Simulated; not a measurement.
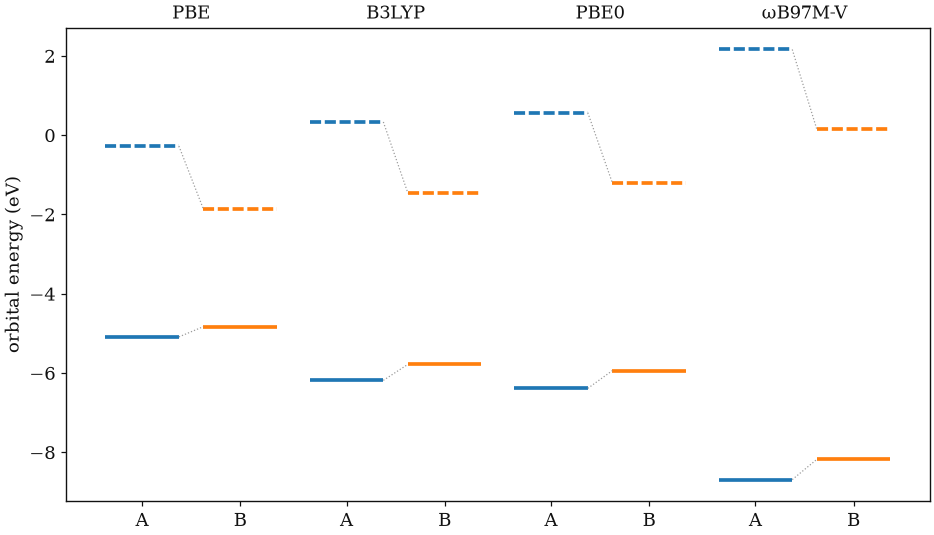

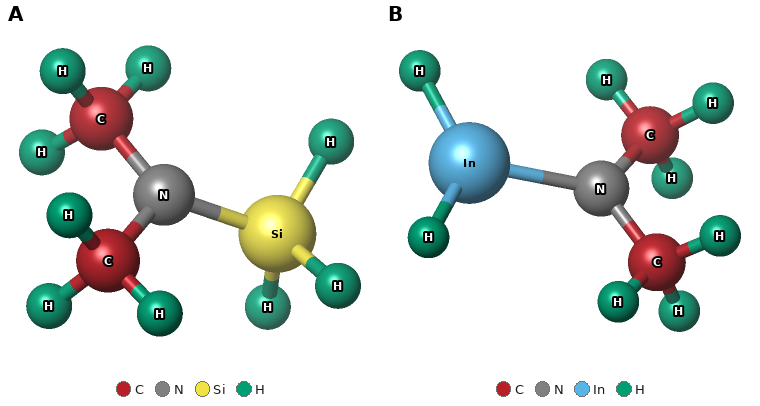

One change: A, C₂H₉NSi (SMILES CN(C)[SiH3]), becomes B, C₂H₈InN (SMILES C[N](C)[InH2]). SiH₃ on N is replaced by InH₂. HOMO (solid) and LUMO (dashed) computed in def2-TZVPP at PBE0-D4/def2-TZVP geometries, both minima by their frequencies, gas phase. Empty levels above zero depend strongly on the basis.

### What does the change do to HOMO and LUMO?

PBE: the HOMO rises by 0.26 eV, the LUMO falls by 1.59 eV, and the separation goes from 4.82 to 2.96 eV. B3LYP: the HOMO rises by 0.40 eV, the LUMO falls by 1.79 eV, and the separation goes from 6.52 to 4.32 eV. PBE0: the HOMO rises by 0.45 eV, the LUMO falls by 1.77 eV, and the separation goes from 6.96 to 4.74 eV. ωB97M-V: the HOMO rises by 0.51 eV, the LUMO falls by 2.01 eV, and the separation goes from 10.85 to 8.33 eV.

### Do the functionals agree on the effect?

They agree on the direction for both levels; the HOMO shift lies between 0.26 and 0.51 eV and the LUMO shift between −2.01 and −1.59 eV, while the separations themselves differ by up to 6.0 eV between functionals.

Note: core potentials past krypton; spin-orbit coupling is left out, and with In it can shift these values.
